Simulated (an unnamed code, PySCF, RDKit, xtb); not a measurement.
# C3H9NSi: which of the isomers drawn lies lowest?

Which of a sample of isomers of C3H9NSi is the most stable in the gas at 298.15 K, and what are its properties? The sample is small against all isomers, and the most stable one of this formula need not be in it.

The funnel: GFN2-xTB relaxations, single points with a density functional, relaxations at B3LYP-D3(BJ)/def2-SVP, harmonic vibrations (at GFN2-xTB), and a last energy at a higher level. All values are calculated.

## Step 1: Candidates

Isomers were taken from a list of plausible structures; this is a sample, not all of them. That gives 3 candidates.

| label | SMILES | spin |
| --- | --- | --- |
| c728 | NC1([SiH3])CC1 | singlet |
| c955 | N[C@@H]1C[C@H]1[SiH3] | singlet |
| c956 | N[C@@H]1C[C@@H]1[SiH3] | singlet |

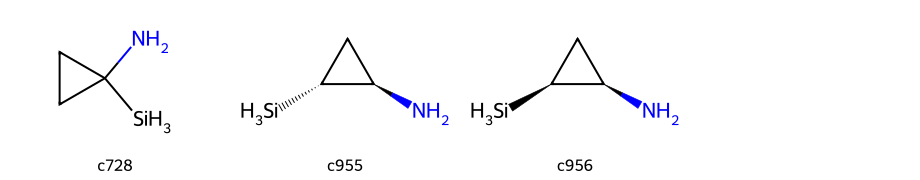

Structural formulas of the candidates.

Candidates are built by distance geometry, with a force field where one applies, in up to four conformers (letters a to d).

## Step 2: Search with GFN2-xTB

All 3 starts are relaxed the same way. One of them, c728a (taken from a list of positional isomers, embedded by distance geometry and MMFF94), in full:

start.xyz reads:

```xyz
14
c728a
C      0.321051     0.606734     0.901965
C     -1.036627     0.122168     0.625686
C     -0.853863     0.881101     1.850349
N      0.796792     1.712232     0.014221
Si     1.636749    -0.680459     1.523623
H      1.433620     2.361769     0.565826
H      0.105567     2.341009    -0.322299
H      1.007238    -1.619933     2.449455
H      2.224756    -1.403753     0.375812
H      2.715735     0.091702     2.263195
H     -1.676649     0.508635    -0.188645
H     -1.261754    -0.980013     0.726106
H     -1.254718     1.918320     1.800863
H     -0.886679     0.467339     2.813183
```

Launch:

```console
$ xtb start.xyz --gfn 2 --opt
```

The program printed, shortened:

```text
* xtb version 6.7.1
[...]
          :  # basis functions                  35          :
[...]
          :  # electrons                        30          :
[...]
          :  Hamiltonian                  GFN2-xTB          :
[...]
          :  net charge                          0          :
          :  unpaired electrons                  0          :
[...]
   *** convergence criteria satisfied after 12 iterations ***
[...]
   *** GEOMETRY OPTIMIZATION CONVERGED AFTER 7 ITERATIONS ***
[...]
   *** convergence criteria satisfied after 3 iterations ***
[...]
         ::                     SUMMARY                     ::
         :::::::::::::::::::::::::::::::::::::::::::::::::::::
         :: total energy             -15.619469427172 Eh    ::
         :: gradient norm              0.000398372084 Eh/a0 ::
         :: HOMO-LUMO gap              4.809631673338 eV    ::
         ::.................................................::
         :: SCC energy               -15.828270405532 Eh    ::
         :: -> isotropic ES            0.023591868609 Eh    ::
         :: -> anisotropic ES          0.006344490056 Eh    ::
         :: -> anisotropic XC          0.010645847828 Eh    ::
         :: -> dispersion             -0.008670438725 Eh    ::
         :: repulsion energy           0.208800978359 Eh    ::
         :: add. restraining           0.000000000000 Eh    ::
         :: total charge              -0.000000000000 e     ::
         :::::::::::::::::::::::::::::::::::::::::::::::::::::
[...]
        15        2.0000           -0.3540903              -9.6353 (HOMO)
        16                         -0.1773395              -4.8257 (LUMO)
[...]
     #   Z          covCN         q      C6AA      α(0)
     1   6 C        3.737    -0.021    21.041     6.546
     2   6 C        3.813    -0.070    21.831     6.651
     3   6 C        3.809    -0.080    22.019     6.680
     4   7 N        2.650    -0.346    28.915     7.986
     5  14 Si       3.662     0.444    98.810    19.052
     6   1 H        0.860     0.131     1.537     1.942
     7   1 H        0.860     0.138     1.487     1.910
     8   1 H        0.918    -0.098     5.503     3.669
     9   1 H        0.919    -0.084     5.043     3.512
    10   1 H        0.917    -0.098     5.487     3.664
    11   1 H        0.925     0.028     2.618     2.530
    12   1 H        0.926     0.020     2.733     2.585
    13   1 H        0.925     0.021     2.724     2.581
    14   1 H        0.926     0.017     2.781     2.608
[...]
     #   Z sym  total        # sym  WBO       # sym  WBO       # sym  WBO
 ---------------------------------------------------------------------------
     1   6 C    3.910 --     4 N    1.039     2 C    0.974     3 C    0.948
                             5 Si   0.864
     2   6 C    3.948 --    12 H    0.984     3 C    0.979    11 H    0.976
                             1 C    0.974
     3   6 C    3.940 --    14 H    0.984     2 C    0.979    13 H    0.978
                             1 C    0.948
     4   7 N    3.041 --     1 C    1.039     6 H    0.968     7 H    0.960
     5  14 Si   3.606 --     9 H    0.899    10 H    0.897     8 H    0.897
                             1 C    0.864
     6   1 H    0.983 --     4 N    0.968
     7   1 H    0.981 --     4 N    0.960
     8   1 H    0.990 --     5 Si   0.897
     9   1 H    0.993 --     5 Si   0.899
[...]
molecular dipole:
                 x           y           z       tot (Debye)
 q only:        0.229      -0.073       0.140
   full:       -0.207       0.364       0.213       1.195
molecular quadrupole (traceless):
[...]
          | TOTAL ENERGY              -15.619469427172 Eh   |
          | GRADIENT NORM               0.000398372084 Eh/α |
          | HOMO-LUMO GAP               4.809631673338 eV   |
           -------------------------------------------------
[...]
```

## Step 3: What the search left

3 of the 3 relaxations converged. 3 distinct structures remain:

| label | start | SMILES after | spin | energy (kcal/mol) |
| --- | --- | --- | --- | --- |
| c956a | drawn | N[C@@H]1C[C@@H]1[SiH3] | singlet | 0.0 |
| c955a | drawn | N[C@@H]1C[C@H]1[SiH3] | singlet | 0.1 |
| c728a | drawn | NC1([SiH3])CC1 | singlet | 1.0 |

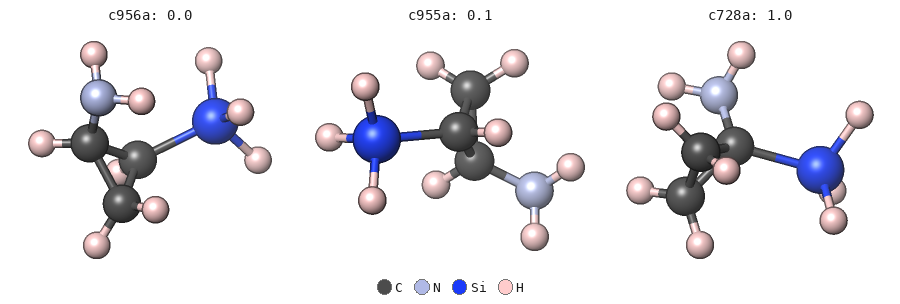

The 3 lowest minima that did not fall apart, with their GFN2-xTB energies in kcal/mol.

## Step 4: Second filter: single points

A choice of the minima (the low ones first, few conformers of a pattern, up to a cap) and the lowest that fell apart get a single point at r2SCAN-D4/def2-SVP on the tight-binding geometry, and one at HF/STO-3G for comparison. The lowest singlets are also tried as triplets at the same geometry (label ending in t). The first, c956a:

input.yaml reads:

```yaml
crystal:
  periodic: [false, false, false]
  atoms:
    - {symbol: C, position_ang: [0.847231, -0.317022, 1.834857]}
    - {symbol: C, position_ang: [1.280666, -0.326892, 0.410697]}
    - {symbol: C, position_ang: [-0.192119, -0.210375, 0.734661]}
    - {symbol: "N", position_ang: [1.213783, 0.767219, 2.691623]}
    - {symbol: Si, position_ang: [-1.132651, 1.378936, 0.381414]}
    - {symbol: H, position_ang: [0.513938, 0.910996, 3.412095]}
    - {symbol: H, position_ang: [1.306573, 1.627231, 2.163809]}
    - {symbol: H, position_ang: [0.883098, -1.257955, 2.375716]}
    - {symbol: H, position_ang: [1.648436, -1.246782, -0.019109]}
    - {symbol: H, position_ang: [1.784998, 0.552486, 0.037079]}
    - {symbol: H, position_ang: [-0.763333, -1.117881, 0.566911]}
    - {symbol: H, position_ang: [-1.681382, 1.326287, -0.973410]}
    - {symbol: H, position_ang: [-2.209948, 1.523018, 1.366145]}
    - {symbol: H, position_ang: [-0.243046, 2.542253, 0.482238]}
basis:
  gaussian:
    orbitals: def2-SVP
hamiltonian:
  xc: {name: r2SCAN}
  dispersion: d4
total_charge: 0
scf:
  lower_state_search: off
output: {orbitals: {seedname: orbitals}}
```

Launch:

```console
$ dft run input.yaml --threads 2 --pin off --max-ram 5220MiB --events-out events.jsonl --progress --plain --runs-dir runs
```

The program printed, shortened:

```text
Warning: RAYON_NUM_THREADS=2 ignored (pool sized by the plan → 2); use --threads N
Functional definition: r2SCAN
  name "r2SCAN"
[...]
1364 factors; their error is unknown
[...]
mean field -12614.67039923 eV, -463.5805866409 hartree, gradient 3.2e-6 eV, S^2 0.000000; 0 other end points of the search recorded, 0 dependent functions left out
reference -12614.67041009 eV, -463.5805870400 hartree; 24, 24 occupied and 95, 95 virtual orbitals, 1364 factors
Total energy: -12614.74622240 eV, -463.5833730909 hartree
Checks for a lower state left out: stability, starts, cluster_reference, orbital_swaps, neighbouring_geometries, increment
```

It took 5.4 s on 2 threads of AMD EPYC (Zen 3), shared host; peak memory 0.15 GiB.

Relative energies in kcal/mol, each column from its lowest structure that stays in one piece:

| label | SMILES | spin | GFN2-xTB | HF/STO-3G | r2SCAN-D4/def2-SVP |
| --- | --- | --- | --- | --- | --- |
| c956a | N[C@@H]1C[C@@H]1[SiH3] | singlet | 0.0 | 1.0 | 0.0 |
| c955a | N[C@@H]1C[C@H]1[SiH3] | singlet | 0.1 | 0.0 | 0.7 |
| c728a | NC1([SiH3])CC1 | singlet | 1.0 | 1.2 | 2.7 |
| c728at | NC1([SiH3])CC1 | triplet | – | – | 138.6 |
| c956at | N[C@@H]1C[C@@H]1[SiH3] | triplet | – | – | 140.7 |

## Step 5: Refinement at B3LYP-D3(BJ)/def2-SVP

3 candidates are relaxed at B3LYP-D3(BJ)/def2-SVP (chosen among the lowest in one piece). The first, c956a:

input.yaml: that of step 4 with these lines changed.

```diff
@@ -21,7 +21,7 @@
 hamiltonian:
-  xc: {name: r2SCAN}
-  dispersion: d4
-total_charge: 0
+  xc: {name: B3LYP}
+  dispersion: d3bj
 scf:
-  lower_state_search: off
-output: {orbitals: {seedname: orbitals}}
+  lower_state_search: "off"
+relax:
+  f_tol: 0.006
```

Launch:

```console
$ dft run input.yaml --threads 2 --pin off --max-ram 5220MiB --events-out events.jsonl --progress --plain --runs-dir runs
```

The program printed, shortened:

```text
Warning: RAYON_NUM_THREADS=2 ignored (pool sized by the plan → 2); use --threads N
[...]
Functional definition: B3LYP
  name "B3LYP"
[...]
1327 factors; integrals over basis functions are off by at most 5.2e-4 eV
[...]
mean field -12618.92282271 eV, -463.7368603217 hartree, gradient 2.0e-6 eV, S^2 0.000000; 0 other end points of the search recorded, 0 dependent functions left out
[...]
reference -12618.92309535 eV, -463.7368703410 hartree; 24, 24 occupied and 95, 95 virtual orbitals, 1327 factors
relax step   1: F+E_penalty+E_count = -12619.46426514 eV  Δ(F+E_penalty+E_count) = +0.000e0 eV  max|allowed force component| = 7.438e-1 eV/Å  Δτ_max = 0.0000 Å  (15 SCF iters, accepted)
[...]
relax step   3: F+E_penalty+E_count = -12619.52082350 eV  Δ(F+E_penalty+E_count) = -5.610e-3 eV  max|allowed force component| = 8.699e-2 eV/Å  Δτ_max = 0.0200 Å  (19 SCF iters, accepted)
[...]
Atom 5 at     0.360285     0.969266     3.341050 Å, force     0.000227     0.000476    -0.000669 eV/Å
Atom 6 at     1.376005     1.607336     2.214702 Å, force    -0.000848     0.000728     0.001451 eV/Å
Atom 7 at     0.851099    -1.303289     2.342349 Å, force    -0.000230    -0.000857    -0.000585 eV/Å
Atom 8 at     1.726143    -1.240265     0.000265 Å, force    -0.000244     0.000129    -0.000267 eV/Å
Atom 9 at     1.842738     0.586024     0.083381 Å, force     0.000554    -0.000275     0.000231 eV/Å
Atom 10 at    -0.740320    -1.142615     0.471434 Å, force     0.000043     0.000647     0.000668 eV/Å
Atom 11 at    -1.894285     1.289502    -0.877396 Å, force    -0.001017    -0.000737     0.000392 eV/Å
Atom 12 at    -2.082340     1.622532     1.510627 Å, force     0.000465    -0.000396    -0.000131 eV/Å
Atom 13 at    -0.187819     2.523466     0.311058 Å, force     0.000357     0.000039     0.001561 eV/Å
Dipole moment:    -0.054033    -0.045609    -0.030742 e Å
Checks for a lower state left out: stability, starts, cluster_reference, orbital_swaps, neighbouring_geometries, increment
```

It took 67 s on 2 threads of AMD EPYC (Zen 3), shared host; peak memory 0.27 GiB.

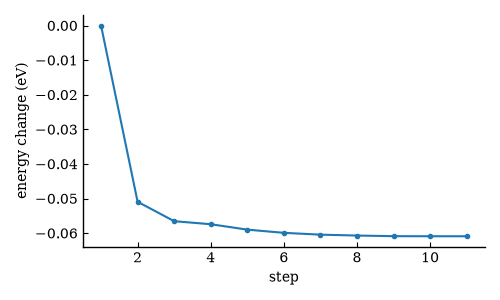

Energy along the run, all evaluated steps.

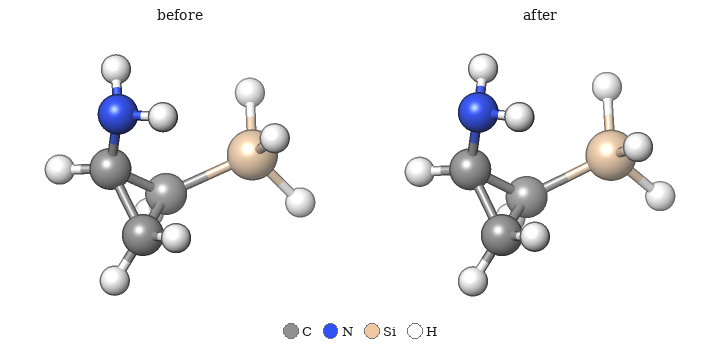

Before and after, at one scale.

After the run. Bond lengths: C1–C2 1.491 Å, C1–C3 1.531 Å, C2–C3 1.525 Å, C1–N4 1.436 Å, C3–Si5 1.870 Å, N4–H6 1.020 Å, N4–H7 1.018 Å, C1–H8 1.097 Å, C2–H9 1.093 Å, C2–H10 1.096 Å, C3–H11 1.097 Å, Si5–H12 1.493 Å, Si5–H13 1.495 Å, Si5–H14 1.494 Å. Some angles: C1–C2–C3 61.0°, C2–C1–C3 60.6°, C2–C1–N4 120.1°, C3–C1–N4 123.7°, C1–C3–C2 58.4°, C1–C3–Si5 120.3°, C2–C3–Si5 121.5°, C1–C2–H9 118.9°, C1–C2–H10 117.5°, C3–C2–H9 118.3°.

## Step 6: The relaxed candidates

| label | spin | r2SCAN-D4/def2-SVP (kcal/mol) | B3LYP-D3(BJ)/def2-SVP, relaxed (kcal/mol) | time |
| --- | --- | --- | --- | --- |
| c956a | singlet | 0.0 | 0.0 | 67 s |
| c955a | singlet | 0.7 | 0.7 | 51 s |
| c728a | singlet | 2.7 | 2.3 | 52 s |

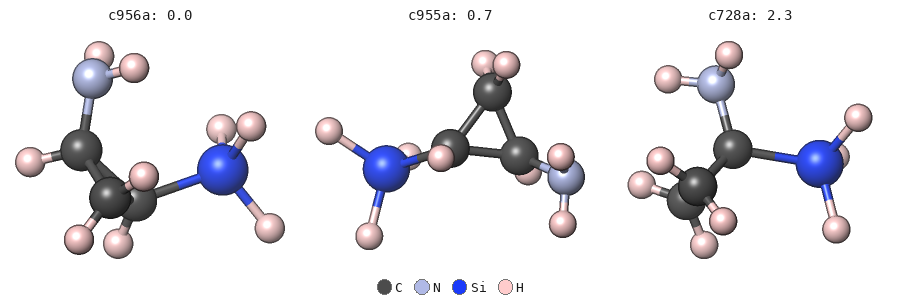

The relaxed structures, with energies at B3LYP-D3(BJ)/def2-SVP in kcal/mol.

## Step 7: Are they minima? Harmonic frequencies

The lowest few in one piece go on as finalists. In this search the thermal terms come from GFN2-xTB at its own nearest minimum. The first, c956a:

start.xyz reads:

```xyz
14
c956a
C      0.830256    -0.331121     1.835306
C      1.327368    -0.317073     0.429454
C     -0.173836    -0.227527     0.684795
N      1.141276     0.756159     2.720808
Si    -1.120326     1.359123     0.396893
H      0.360285     0.969266     3.341050
H      1.376005     1.607336     2.214702
H      0.851099    -1.303289     2.342349
H      1.726143    -1.240265     0.000265
H      1.842738     0.586024     0.083381
H     -0.740320    -1.142615     0.471434
H     -1.894285     1.289502    -0.877396
H     -2.082340     1.622532     1.510627
H     -0.187819     2.523466     0.311058
```

Launch:

```console
$ xtb start.xyz --gfn 2 --ohess tight
```

The program printed, shortened:

```text
* xtb version 6.7.1
[...]
          :  # basis functions                  35          :
[...]
          :  # electrons                        30          :
[...]
          :  Hamiltonian                  GFN2-xTB          :
[...]
          :  net charge                          0          :
          :  unpaired electrons                  0          :
[...]
   *** convergence criteria satisfied after 13 iterations ***
[...]
   *** GEOMETRY OPTIMIZATION CONVERGED AFTER 22 ITERATIONS ***
[...]
   *** convergence criteria satisfied after 3 iterations ***
[...]
         ::                     SUMMARY                     ::
         :::::::::::::::::::::::::::::::::::::::::::::::::::::
         :: total energy             -15.621250100272 Eh    ::
         :: gradient norm              0.000080942625 Eh/a0 ::
         :: HOMO-LUMO gap              4.908429453786 eV    ::
         ::.................................................::
         :: SCC energy               -15.830082374146 Eh    ::
         :: -> isotropic ES            0.022823276777 Eh    ::
         :: -> anisotropic ES          0.005518722321 Eh    ::
         :: -> anisotropic XC          0.011396633731 Eh    ::
         :: -> dispersion             -0.008736271095 Eh    ::
         :: repulsion energy           0.208832273875 Eh    ::
         :: add. restraining           0.000000000000 Eh    ::
         :: total charge               0.000000000000 e     ::
         :::::::::::::::::::::::::::::::::::::::::::::::::::::
[...]
        15        2.0000           -0.3601577              -9.8004 (HOMO)
        16                         -0.1797763              -4.8920 (LUMO)
[...]
molecular dipole:
                 x           y           z       tot (Debye)
 q only:       -0.229       0.211      -0.016
   full:       -0.372       0.074      -0.153       1.040
molecular quadrupole (traceless):
[...]
          | TOTAL ENERGY              -15.621250100272 Eh   |
          | TOTAL ENTHALPY            -15.502734723339 Eh   |
          | TOTAL FREE ENERGY         -15.541182390165 Eh   |
          | GRADIENT NORM               0.000080922853 Eh/α |
[...]
```

## Step 8: Zero-point energy and free-energy terms

As xtb prints them, at 298.15 K, with its own treatment of low modes:

| label | SMILES | spin | lowest mode (cm⁻¹) | zero-point (kcal/mol) | G − E (kcal/mol) |
| --- | --- | --- | --- | --- | --- |
| c956a | N[C@@H]1C[C@@H]1[SiH3] | singlet | 55 | 69.4 | 50.2 |
| c955a | N[C@@H]1C[C@H]1[SiH3] | singlet | 66 | 69.3 | 50.1 |
| c728a | NC1([SiH3])CC1 | singlet | 93 | 69.1 | 50.1 |

## Step 9: The final energy

Each finalist gets a single point at CCSD(T)/def2-SVP + MP2/def2-TZVPP - MP2/def2-SVP.

c956a, CCSD(T)/def2-SVP:

input.yaml reads:

```yaml
basis:
  gaussian:
    orbitals: def2-SVP
crystal:
  periodic: [false, false, false]
  atoms:
    - {symbol: C, position_ang: [0.830256, -0.331121, 1.835306]}
    - {symbol: C, position_ang: [1.327368, -0.317073, 0.429454]}
    - {symbol: C, position_ang: [-0.173836, -0.227527, 0.684795]}
    - {symbol: N, position_ang: [1.141276, 0.756159, 2.720808]}
    - {symbol: Si, position_ang: [-1.120326, 1.359123, 0.396893]}
    - {symbol: H, position_ang: [0.360285, 0.969266, 3.341050]}
    - {symbol: H, position_ang: [1.376005, 1.607336, 2.214702]}
    - {symbol: H, position_ang: [0.851099, -1.303289, 2.342349]}
    - {symbol: H, position_ang: [1.726143, -1.240265, 0.000265]}
    - {symbol: H, position_ang: [1.842738, 0.586024, 0.083381]}
    - {symbol: H, position_ang: [-0.740320, -1.142615, 0.471434]}
    - {symbol: H, position_ang: [-1.894285, 1.289502, -0.877396]}
    - {symbol: H, position_ang: [-2.082340, 1.622532, 1.510627]}
    - {symbol: H, position_ang: [-0.187819, 2.523466, 0.311058]}
correlation:
  method: ccsd_t
  frozen_orbitals: {Si: 5, C: 1, H: 0, "N": 1}
```

Launch:

```console
$ dft run input.yaml --threads 2 --pin off --max-ram 5220MiB --events-out events.jsonl --progress --plain --runs-dir runs
```

The program printed, shortened:

```text
Warning: RAYON_NUM_THREADS=2 ignored (pool sized by the plan → 2); use --threads N
Functional definition: HF
  name "HF"
[...]
1213 factors; integrals over basis functions are off by at most 1.5e-3 eV
[...]
mean field -12570.67336313 eV, -461.9637253866 hartree, gradient 1.6e-6 eV, S^2 0.000000; 0 other end points of the search recorded, 0 dependent functions left out
9 core orbitals not correlated: weight in the atoms' cores, before any rotation towards them, 1.000 or more for the frozen orbitals, at most 0.000 for the correlated occupied ones
reference -12570.67336313 eV, -461.9637253866 hartree; 15, 15 occupied and 95, 95 virtual orbitals, 1213 factors
second order -18.83630310 eV of doubles, -0.00000000 eV of singles
cycle   1  -19.86721423 eV  change    -1.0e0 eV  update   9.2e-2
[...]
cycle   9  -20.50677786 eV  change   -6.0e-6 eV  update   1.7e-5
perturbative correction -0.64260547 eV, -0.0236153156 hartree
Total energy: -12591.82274646 eV, -462.7409508885 hartree
```

Run time: 32 s. Hardware: 2 threads of AMD EPYC (Zen 3), shared host; peak memory 0.67 GiB.

## Step 10: c956a at MP2/def2-TZVPP

input.yaml reads:

```yaml
crystal:
  periodic: [false, false, false]
  atoms:
    - symbol: C
      position_ang: [0.830256, -0.331121, 1.835306]
    - symbol: C
      position_ang: [1.327368, -0.317073, 0.429454]
    - symbol: C
      position_ang: [-0.173836, -0.227527, 0.684795]
    - symbol: "N"
      position_ang: [1.141276, 0.756159, 2.720808]
    - symbol: Si
      position_ang: [-1.120326, 1.359123, 0.396893]
    - symbol: H
      position_ang: [0.360285, 0.969266, 3.341050]
    - symbol: H
      position_ang: [1.376005, 1.607336, 2.214702]
    - symbol: H
      position_ang: [0.851099, -1.303289, 2.342349]
    - symbol: H
      position_ang: [1.726143, -1.240265, 0.000265]
    - symbol: H
      position_ang: [1.842738, 0.586024, 0.083381]
    - symbol: H
      position_ang: [-0.740320, -1.142615, 0.471434]
    - symbol: H
      position_ang: [-1.894285, 1.289502, -0.877396]
    - symbol: H
      position_ang: [-2.082340, 1.622532, 1.510627]
    - symbol: H
      position_ang: [-0.187819, 2.523466, 0.311058]
basis:
  gaussian: {orbitals: def2-TZVPP}
total_charge: 0
correlation: {method: mp2, frozen_orbitals: {Si: 5, C: 1, H: 0, "N": 1}}
```

Launch:

```console
$ dft run input.yaml --threads 2 --pin off --max-ram 5220MiB --events-out events.jsonl --progress --plain --runs-dir runs
```

The program printed:

```text
Warning: RAYON_NUM_THREADS=2 ignored (pool sized by the plan → 2); use --threads N
Functional definition: HF
  name "HF"
  exchange = exact_x
  correlation = 0
1692 factors; integrals over basis functions are off by at most 9.8e-4 eV
mean field evaluation 1: about -12574.0773 eV, gradient 3.9e1 eV
mean field evaluation 2: about -12574.3465 eV, gradient 3.9e1 eV
mean field evaluation 4: about -12578.5769 eV, gradient 4.4e0 eV
mean field evaluation 8: about -12578.6457 eV, gradient 2.4e-1 eV
mean field -12578.64592726 eV, -462.2567117144 hartree, gradient 1.8e-6 eV, S^2 0.000000; 0 other end points of the search recorded, 0 dependent functions left out
9 core orbitals not correlated: weight in the atoms' cores, before any rotation towards them, 1.000 or more for the frozen orbitals, at most 0.000 for the correlated occupied ones
reference -12578.64592726 eV, -462.2567117144 hartree; 15, 15 occupied and 268, 268 virtual orbitals, 1692 factors
second order -23.16687445 eV of doubles, -0.00000000 eV of singles
Total energy: -12601.81280171 eV, -463.1080786475 hartree
```

Wall time 22 s (2 threads of AMD EPYC (Zen 3), shared host); peak memory 0.84 GiB.

(Continued in part 2 of 2.)
